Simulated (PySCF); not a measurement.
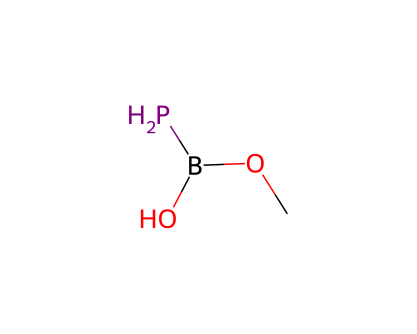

The picture comes from a calculation with PySCF.

A structural formula.

Transcribe the drawing into SMILES.

Answer. COB(O)P

Give the formula, hydrogens included.

Answer. CH6BO2P.

An optimisation with PBE0-D3(BJ)/def2-SVP gave a structure of which point group?

Answer. C1. Other conformers may differ.

The PBE0-D3(BJ)/def2-SVP geometry optimisation behind this (11 atoms in its input) took 41 s on one thread (processor not recorded).
